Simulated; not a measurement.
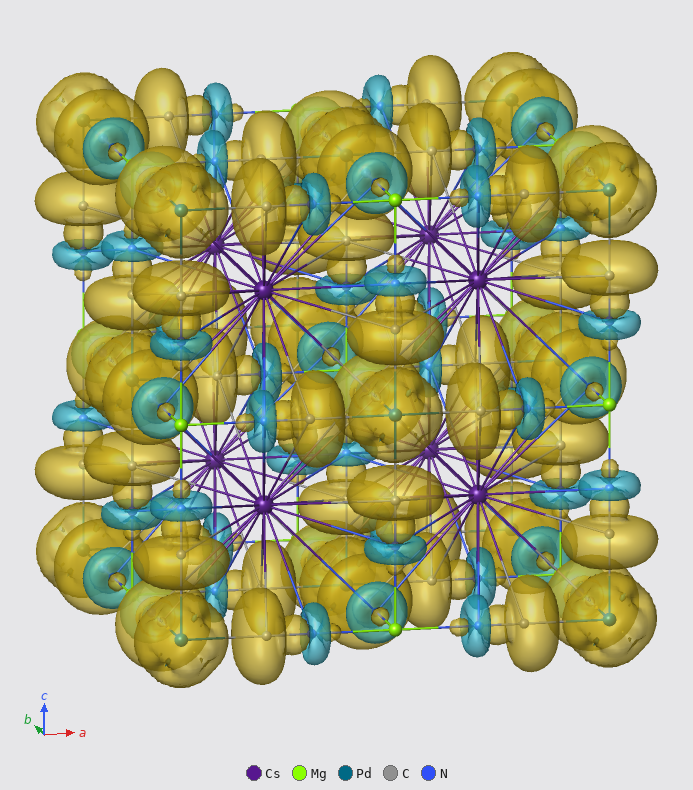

Figure 1: Cs2MgPdC6N6. Isosurfaces of the spin density at +0.006 (yellow) and −0.006 e/Å³ (cyan), seen slightly off an axis. Sticks mark near contacts.

Space group Fm-3m; a structure generated by program, which may or may not match a known phase; spin-polarised.

All numbers below come from DFT PBE, scalar-relativistic, plane waves, PAW.

In a PAW calculation such maps are meaningful between the atoms, not at the nuclei.

Cs2MgPdC6N6, 64 atoms, a = 11.09 Å, b = 11.09 Å, c = 11.09 Å, α = 90.00°, β = 90.00°, γ = 90.00°.

Q: Describe the spin distribution.

A: The largest spin moments sit on Pd: +1.1 μB (×4) in one cell of 64 atoms, with smaller moments on other sites: C (up to +0.05 μB): parallel main moments, as they must be, since the calculation's own cell holds one magnetic site. The cell of the calculation (16 atoms) carries 2.0 μB of net spin moment.

Timing: the PBE cell relaxation behind this (16 atoms in its input) needed 1.7 min (wall time) on one thread of Intel Xeon at 2.8 GHz (Skylake/Cascade Lake), with a peak memory of 0.94 GiB. The host was shared, so the time is rough. The program was a development build.
